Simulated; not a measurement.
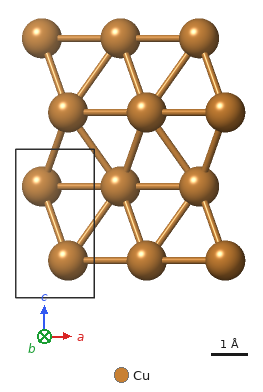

Solid Cu (built on the hcp type) (coarse preliminary run), before the relaxation. The picture is a ball-and-stick view of the cell of the calculation, repeated 3 × 1 × 2 with one cell outlined, seen along the b axis.

The calculation used DFT PBE, scalar-relativistic, plane waves, PAW.

Input file:
```yaml
crystal:
  lattice:
    - [2.5524804075, 0.0, 0.0]
    - [-1.2762402038, 2.2105128756, 0.0]
    - [0.0, 0.0, 4.1690513323]
  atoms:
    - { symbol: Cu, position: [0.3333333333, 0.6666666667, 0.75] }
    - { symbol: Cu, position: [0.6666666667, 0.3333333333, 0.25] }
basis:
  ecutwfc: 600
  ecutrho_ratio: 5
kpoints:
  mp_grid: { grid: [8, 8, 6] }
hamiltonian:
  xc: pbe
scf:
  occupations: { method: gaussian, width: 0.05 }
output:
  forces: true
  stress: true
  eigenvalues: true
relax:
  f_tol: 0.03
  max_steps: 60
  cell: { stress_tol: 0.3 }
```

**Predict the outcome.**

No atom moves by more than 0.005 Å relative to the cell. The volume changes by +1.8 %, with a = b 2.552 → 2.576 Å (+0.9 %), c 4.169 → 4.167 Å (−0.1 %). Near-neighbour distances that change, for instance: Cu1–Cu1 2.552 → 2.576 Å, Cu1–Cu2 2.553 → 2.560 Å. The space group stays P6_3/mmc (No. 194). After 2 accepted moves (3 points after the start) the energy has fallen by 4.4 meV per cell of the calculation. All forces vanish by symmetry, so only the cell relaxes. The pressure goes from 2.62 to 0.04 GPa. The SCF was repeated once at an unchanged geometry on a basis and grid sized afresh for the cell, which shifted the energy by less than 0.05 meV per cell of the calculation at most.

Final geometry:

```
Cu
1.0
     2.57572    0.00000    0.00000
    -1.28786    2.23064    0.00000
     0.00000    0.00000    4.16694
Cu
2
Direct
  0.33333 0.66667 0.75000
  0.66667 0.33333 0.25000
```

After the run, drawn alike:

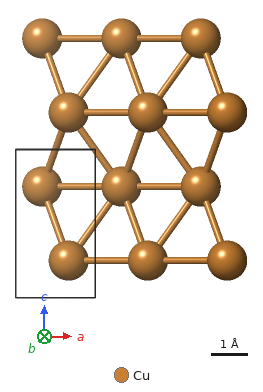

The PBE cell relaxation behind this (2 atoms in its input) took 3.1 s on 2 threads (processor not recorded). The program was a development build.
